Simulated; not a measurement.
# BiSb (model cell, started as rocksalt type): a soft mode frozen in, part 2 of 3

Wanted: the energy along a soft mode of BiSb (model cell, started as rocksalt type) and the structure at the end.

DFT PBE, scalar-relativistic, plane waves, PAW.

So far, highest frequency on the path or at a solved wavevector (cm⁻¹): step 2 (the dispersion) 127. Also lowest frequency on the path (cm⁻¹): step 2 -112.

The structure was built from a prototype and need not be the compound's stable phase.

**6. Relaxation from the frozen mode**

Starting from the lowest point found, all atoms and the cell are let go, so that strain and other modes of the same symmetry can join in.

The input, input.yaml:

```yaml
crystal:
  lattice:
    - [0.0, 3.1978333823, 3.1978333823]
    - [3.1978333823, 0.0, 3.1978333823]
    - [3.1978333823, 3.1978333823, 0.0]
  atoms:
    - { symbol: Sb, position: [-0.0595795859, 0.019859862, 0.019859862] }
    - { symbol: Bi, position: [0.5347133529, 0.4884288824, 0.4884288824] }
kpoints:
  mp_grid: { grid: [12, 12, 12] }
hamiltonian:
  xc: pbe
scf:
  occupations: { method: methfessel_paxton, width: 0.2 }
output:
  forces: true
  stress: true
  eigenvalues: true
  write_density: true
  write_potential: true
  elf: true
  volumetric_format: npy
relax:
  adjacent_minimum: "off"
  f_tol: 0.002
  max_steps: 120
  cell: { stress_tol: 0.03 }
```

On the command line:

```
> dft run input.yaml --threads 4 --pin off --max-ram 7168MiB --backend cpu --events-out ev --progress --plain --runs-dir out
```

Numbers of over 12 decimals in the logs are rounded to 6 here.

The log of the run:

```text
[...]
Crystal: 2 atoms, lattice volume = 65.403 Å³
Basis set: ecut = 420 eV, 1243 PW (Γ), exchange–correlation on 64×64×64 points (8 copies of the dense FFT grid, shifted against one another)
Bands: 19, of which v1, the nominal top of the filled ones, is band 15 counted from 1 (14 counted from 0)
Symmetry: 6 space group operations
[...]
k-points: 189 of 1728 (time reversal used)
[...]
SCF iter   1: F=—  HF=-18881.018252 eV  |F-HF|=—  |Δ(HF+E_count)|=         —  Δρ=1.61e-3  dr2=1.86e-3  ethr=1.77e-3  ⟨swp⟩=5.6  Hψ=17537  notcnv=0
[...]
SCF iter   6: F=-18881.016220 eV  HF=-18881.016220 eV  |F-HF|=4.28e-9  |Δ(HF+E_count)|=   1.64e-7  S|Δr|=    0.00e0  Δρ=8.90e-6  dr2=9.20e-8  ethr=3.33e-10  ⟨swp⟩=11.2  Hψ=29035  notcnv=0
SCF 1 converged in 6 iterations: F = -18881.016220 eV  dr2 = 9.20e-8
[...]
relax step   1: F+E_penalty+E_count = -18881.01621987 eV  Δ(F+E_penalty+E_count) = +0.000e0 eV  max|allowed force component| = 1.292e-1 eV/Å  Δτ_max = 0.0000 Å  P = +1.900 GPa  Ω = 65.403 Å³  (6 SCF iters, dr2 threshold 1.00e-7 eV, accepted)
Crystal: 2 atoms, lattice volume = 68.900 Å³
Basis set: ecut = 420 eV, 1333 PW (Γ), exchange–correlation on 64×64×64 points (8 copies of the dense FFT grid, shifted against one another)
[...]
SCF iter   6: F=-18881.032159 eV  HF=-18881.032159 eV  |F-HF|=4.99e-8  |Δ(HF+E_count)|=   7.41e-7  S|Δr|=    0.00e0  Δρ=8.44e-6  dr2=6.86e-8  ethr=6.67e-10  ⟨swp⟩=11.9  Hψ=31106  notcnv=0
SCF 2 converged in 6 iterations: F = -18881.032159 eV  dr2 = 6.86e-8
  Residual-converged pass: ⟨swp⟩=1.0  Hψ=4353  notcnv=0  max |occ|·‖R‖ = 7.1e-9 eV (tolerance 1.0e-8 eV)  dr2=6.86e-8  dr2_onsite=6.18e-9  max |Δocc| = 3.8e-10
relax step   2: F+E_penalty+E_count = -18881.03215895 eV  Δ(F+E_penalty+E_count) = -1.594e-2 eV  max|allowed force component| = 1.878e-1 eV/Å  Δτ_max = 0.0382 Å  P = -1.150 GPa  Ω = 68.900 Å³  energy of the carried Pulay correction = -6.700e-4 eV  (6 SCF iters, dr2 threshold 2.00e-7 eV, accepted)
Crystal: 2 atoms, lattice volume = 67.648 Å³
Basis set: ecut = 420 eV, 1321 PW (Γ), exchange–correlation on 64×64×64 points (8 copies of the dense FFT grid, shifted against one another)
[...]
SCF iter   5: F=-18881.046719 eV  HF=-18881.046719 eV  |F-HF|=5.76e-9  |Δ(HF+E_count)|=   9.14e-8  S|Δr|=    0.00e0  Δρ=7.24e-6  dr2=1.76e-8  ethr=6.67e-10  ⟨swp⟩=11.1  Hψ=29046  notcnv=0
SCF 3 converged in 5 iterations: F = -18881.046719 eV  dr2 = 1.76e-8
relax step   3: F+E_penalty+E_count = -18881.04671911 eV  Δ(F+E_penalty+E_count) = -1.456e-2 eV  max|allowed force component| = 6.267e-2 eV/Å  Δτ_max = 0.0218 Å  P = +0.067 GPa  Ω = 67.648 Å³  energy of the carried Pulay correction = -4.342e-4 eV  (5 SCF iters, dr2 threshold 2.00e-7 eV, accepted)
[...]
relax step   4: F+E_penalty+E_count = -18881.04985155 eV  Δ(F+E_penalty+E_count) = -3.132e-3 eV  max|allowed force component| = 1.715e-2 eV/Å  Δτ_max = 0.0126 Å  P = +0.312 GPa  Ω = 67.730 Å³  energy of the carried Pulay correction = -4.498e-4 eV  (4 SCF iters, dr2 threshold 2.00e-7 eV, accepted)
[...]
relax step   5: F+E_penalty+E_count = -18881.05204186 eV  Δ(F+E_penalty+E_count) = -2.190e-3 eV  max|allowed force component| = 1.455e-2 eV/Å  Δτ_max = 0.0145 Å  P = +0.226 GPa  Ω = 68.422 Å³  energy of the carried Pulay correction = -5.804e-4 eV  (4 SCF iters, dr2 threshold 2.00e-7 eV, accepted)
[...]
relax step   6: F+E_penalty+E_count = -18881.05237260 eV  Δ(F+E_penalty+E_count) = -3.307e-4 eV  max|allowed force component| = 3.149e-3 eV/Å  Δτ_max = 0.0019 Å  P = +0.046 GPa  Ω = 68.800 Å³  energy of the carried Pulay correction = -6.513e-4 eV  (4 SCF iters, dr2 threshold 2.00e-7 eV, accepted)
[...]
relax step   7: F+E_penalty+E_count = -18881.05237004 eV  Δ(F+E_penalty+E_count) = +2.560e-6 eV  max|allowed force component| = 1.084e-4 eV/Å  Δτ_max = 0.0002 Å  P = -0.002 GPa  Ω = 68.886 Å³  energy of the carried Pulay correction = -6.673e-4 eV  (4 SCF iters, dr2 threshold 8.64e-9 eV, accepted)
Basis set: ecut = 420 eV, 1321 PW (Γ), exchange–correlation on 64×60×60 points (8 copies of the dense FFT grid, shifted against one another)
[...]
SCF iter   7: F=-18881.052987 eV  HF=-18881.052987 eV  |F-HF|=7.28e-12  |Δ(HF+E_count)|=  4.73e-11  S|Δr|=    0.00e0  Δρ=5.38e-8  dr2=4.20e-12  ethr=1.00e-12  ⟨swp⟩=6.3  Hψ=16812  notcnv=0
SCF 8 converged in 7 iterations: F = -18881.052987 eV  dr2 = 4.20e-12
relax step   8: F+E_penalty+E_count = -18881.05298716 eV  Δ(F+E_penalty+E_count) = -6.171e-4 eV  max|allowed force component| = 5.306e-5 eV/Å  Δτ_max = 0.0000 Å  P = -0.002 GPa  Ω = 68.886 Å³  stress off target by 9.01e-3 GPa  SCF on the basis re-selected at this cell (its energy is not comparable with the rows above)  (7 SCF iters)
basis re-selected at this cell: Δ(F+E_penalty+E_count) = -6.171e-4 eV, ΔP = -0.000 GPa vs the last step (what re-selecting the basis moved, of the pressure what is left beyond the Pulay correction that the steps carried, after the strain that the cell walked since its last selection, with what the two solves' SCF thresholds leave and, on support functions, any second-order correction that the steps lacked; it is no measure of the basis error at this ecutwfc). The dense FFT grid was sized anew with the basis: this SCF ran on 32×30×30 points, the steps before it on 32×32×32, so part of this shift can come from that change (see relax.cell in the input reference). [rest of the remark cut]
SCF converged after 7 iterations
[...]
Free energy (F): -18881.052987 eV
[...]
Internal energy: -18881.054826 eV  (E = F + TS)
E sigma→0 (E₀):  -18881.053447 eV
Entropy (-TS):   0.001839 eV (0.920 meV/atom)
Fermi energy:    9.023220 eV
[...]
--- Forces (eV/Å), atoms counted from 1 ---
  atom   1  Sb    -0.00005306     0.00005306     0.00005306
  atom   2  Bi     0.00005306    -0.00005306    -0.00005306
  max |Σ_I F_I| component: 2.63e-9 eV/Å
--- Stress (GPa, compression-positive) ---
       -0.001921      -0.005467      -0.005467
       -0.005467      -0.001921       0.005467
       -0.005467       0.005467      -0.001921
  P = ⅓ Tr σ = -0.0019 GPa (-0.019 kbar)
--- Band table (eV; the first three rows and the last of 189) ---
  k-point 0: bands = [... 11 lower, 2.8461, 7.4370, 7.7547, 7.7547, 11.3405, 11.8675, 11.8675, 14.6177]
  k-point 1: bands = [... 11 lower, 2.6633, 7.4723, 7.7406, 7.7609, 11.2749, 11.6223, 11.7122, 14.2729]
  k-point 2: bands = [... 11 lower, 2.1730, 7.5048, 7.7070, 7.8428, 10.8731, 11.2048, 11.3143, 14.0285]
  k-point 188: bands = [... 11 lower, 0.1978, 8.2646, 8.2646, 8.3565, 9.6659, 9.6659, 10.0661, 15.9641]
--- Relaxed structure (7 steps of the walk, 7 accepted, 1 SCFs on fresh bases) ---
  F+E_penalty+E_count = -18881.05298716 eV   max|allowed force component| = 5.306e-5 eV/Å   (the final SCF, on the basis selected at the relaxed cell)
  cell:  # Å, volume = 68.8857 Å³
    - [-0.167319, 3.339390, 3.339390]
    - [3.172070, -1.3877787807814457e-17, 3.172070]
    - [3.172070, 3.172070, 0.0]
  atoms:
    - { symbol: Sb, position: [-0.063063, 0.021021, 0.021021] }
    - { symbol: Bi, position: [0.538196, 0.487268, 0.487268] }
```

The job ended after 48 s (4 threads of Arm Neoverse V2, shared host; peak memory 0.57 GiB).

The steps of the relaxation:

```tsv
step	energy less that of the first step (eV)	largest force component (eV/Å)	pressure (GPa)	volume (Å³)
1	0.0000	0.1292	1.90	65.40
2	-0.0159	0.1878	-1.15	68.90
3	-0.0305	0.0627	0.07	67.65
4	-0.0336	0.0171	0.31	67.73
5	-0.0358	0.0145	0.23	68.42
6	-0.0362	0.0031	0.05	68.80
7	-0.0361	0.0001	0.00	68.89
8*	-0.0368	0.0001	0.00	68.89
```

Relaxation steps marked * repeat the geometry before them on a plane-wave basis chosen anew for their cell, so energy and pressure can jump there.

The run keeps the 6 symmetry operations that it works with, so distortions that break them were not tested.

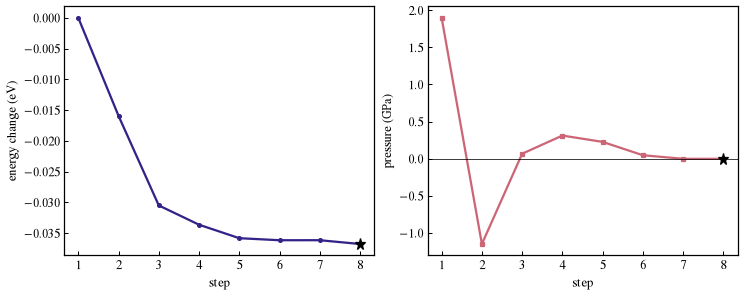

Energy and pressure along the relaxation. Stars mark steps on a basis chosen anew.

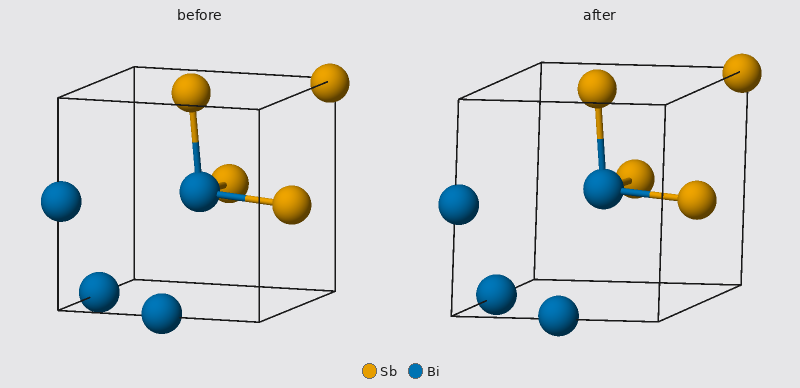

The structure before and after the relaxation, drawn at the same scale. Bonds to atoms that aren't drawn are left out.

```tsv
conventional cell, symmetrised	before	after	change
a (Å)	4.522	4.486	-0.8 %
b (Å)	4.522	4.486	-0.8 %
c (Å)	11.078	11.858	+7.0 %
volume (Å³/atom)	32.70	34.44	+5.3 %
```

The atoms that moved most (Å, as changes of fractional coordinates times the final cell):

```tsv
atom	dx	dy	dz	length
Sb1	0.008	-0.008	-0.008	0.014
Bi2	-0.008	0.008	0.008	0.014
```

Final coordinates:

```cif
data_structure
_symmetry_space_group_name_H-M 'P 1'
_symmetry_Int_Tables_number 1
_cell_length_a 4.7256
_cell_length_b 4.4860
_cell_length_c 4.4860
_cell_angle_alpha 60.000
_cell_angle_beta 61.663
_cell_angle_gamma 61.663
_cell_volume 68.89
loop_
_atom_site_label
_atom_site_type_symbol
_atom_site_fract_x
_atom_site_fract_y
_atom_site_fract_z
_atom_site_occupancy
Sb1 Sb 0.93694 0.02102 0.02102 1
Bi2 Bi 0.53820 0.48727 0.48727 1
```

This step gave:

| Quantity | Value |
| --- | --- |
| pressure | -0.001921 GPa |
| volume per atom | 34.44 Å³ |
| gap on the k-mesh | 0.1199 eV |

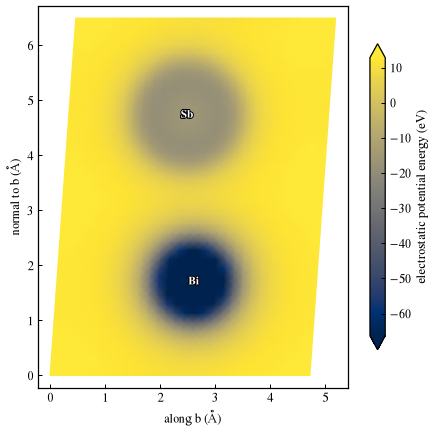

Electrostatic potential energy in the bc plane of a cell with a along [110], b along [-110] and c along [001] of the cube at fractional x = 0.000, with atoms of Sb and Bi within 0.2 Å of it. With pseudopotentials it is smooth inside the atoms' cores, unlike the true potential. The map starts off the cell's origin, so that atoms lie inside it.

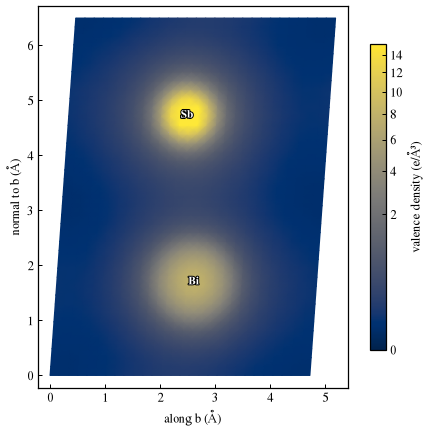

Valence density in the bc plane of a cell with a along [110], b along [-110] and c along [001] of the cube at fractional x = 0.000, with atoms of Sb and Bi within 0.2 Å of it. It is the smooth field of the valence electrons, not physical close to the nuclei. The map starts off the cell's origin, so that atoms lie inside it. The colour scale is stretched toward low values.

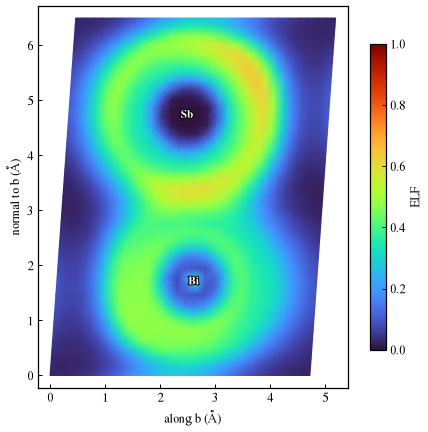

ELF in the bc plane of a cell with a along [110], b along [-110] and c along [001] of the cube at fractional x = 0.000, with atoms of Sb and Bi within 0.2 Å of it. It is the smooth field of the valence electrons, not physical close to the nuclei. The map starts off the cell's origin, so that atoms lie inside it.

The distorted start has space group R3m; the relaxation ends in R3m.

**7. The new phase in its own primitive cell**

The relaxed structure is symmetrised, reduced to its primitive cell and relaxed tightly, as its phonons need.

The input, input.yaml:

```yaml
crystal:
  lattice:
    - [2.2429925387, 1.294992346, 3.9525966182]
    - [-2.2429925387, 1.294992346, 3.9525966182]
    - [0.0, -2.589984692, 3.9525966182]
  atoms:
    - { symbol: Sb, position: [0.0210208782, 0.0210208782, 0.0210208782] }
    - { symbol: Bi, position: [0.487267866, 0.487267866, 0.487267866] }
kpoints:
  mp_grid: { grid: [9, 9, 9] }
hamiltonian:
  xc: pbe
scf:
  occupations: { method: methfessel_paxton, width: 0.2 }
output:
  forces: true
  stress: true
  eigenvalues: true
relax:
  adjacent_minimum: "off"
  f_tol: 0.001
  max_steps: 60
  cell: { stress_tol: 0.01 }
```

The log of the run:

```text
[...]
Crystal: 2 atoms, lattice volume = 68.886 Å³
Basis set: ecut = 420 eV, 1321 PW (Γ), exchange–correlation on 64×64×64 points (8 copies of the dense FFT grid, shifted against one another)
Bands: 19, of which v1, the nominal top of the filled ones, is band 15 counted from 1 (14 counted from 0)
Symmetry: 6 space group operations
[...]
k-points: 85 of 729 (time reversal used)
[...]
k-point 84: bands = [... 11 lower, 0.2579, 6.7561, 7.8798, 8.5410, 9.8909, 10.1589, 11.5065, 15.5836]
--- Relaxed structure (5 steps of the walk, 5 accepted, 1 SCFs on fresh bases) ---
[...]
cell:  # Å, volume = 68.8347 Å³
    - [2.243762, 1.295437, 3.946965]
    - [-2.243762, 1.295437, 3.946965]
    - [0, -2.590873, 3.946965]
  atoms:
    - { symbol: Sb, position: [0.021013, 0.021013, 0.021013] }
    - { symbol: Bi, position: [0.487276, 0.487276, 0.487276] }
[key lines of the parts left out:]
SCF converged after 7 iterations
Free energy (F): -18881.059531 eV
Fermi energy:    9.001590 eV
P = ⅓ Tr σ = -0.0027 GPa (-0.027 kbar)
```

Run time: 17 s. Hardware: 4 threads; peak memory 0.47 GiB.

The steps of the relaxation:

```tsv
step	energy less that of the first step (eV)	largest force component (eV/Å)	pressure (GPa)	volume (Å³)
1	0.0000	0.0064	-0.02	68.89
2	0.0000	0.0086	0.02	68.85
3	0.0000	0.0021	0.00	68.86
4	0.0000	0.0008	-0.01	68.86
5	0.0000	0.0004	0.00	68.83
6*	0.0000	0.0004	0.00	68.83
```

Relaxation steps marked * repeat the geometry before them on a plane-wave basis chosen anew for their cell, so energy and pressure can jump there.

The run keeps the 6 symmetry operations that it works with, so distortions that break them were not tested.

```tsv
conventional cell, symmetrised	before	after	change
a (Å)	4.486	4.488	+0.0 %
b (Å)	4.486	4.488	+0.0 %
c (Å)	11.858	11.841	-0.1 %
volume (Å³/atom)	34.44	34.42	-0.1 %
```

The relaxed structure:

```xyz
2
Lattice="2.2438 1.2954 3.9470 -2.2438 1.2954 3.9470 0.0000 -2.5909 3.9470" Properties=species:S:1:pos:R:3 pbc="T T T"
Sb    0.0000    0.0000    0.2488
Bi    0.0000    0.0000    5.7698
```

Numbers from this step:

```yaml
pressure: -0.002652 GPa
volume_per_atom: 34.42 Å³
gap_on_the_k_mesh: 0.2994 eV
direct_gap_on_mesh: 0.5881 eV
```

The largest force component left is 0.43 meV/Å and the pressure is -0.003 GPa, within the tolerances set. The cell now holds 34.42 Å³/atom.

[end of part 2 of 3]

[Logs are printed without paths, hosts, clocks, repeated set-up lines and the standing remarks that a program may print on its own settings, such as how far it seeks lower states.]

[Hosts, paths, dates, database ids (printed as entryN), source tags and the programs' standing remarks are cut or masked in the printed files.]
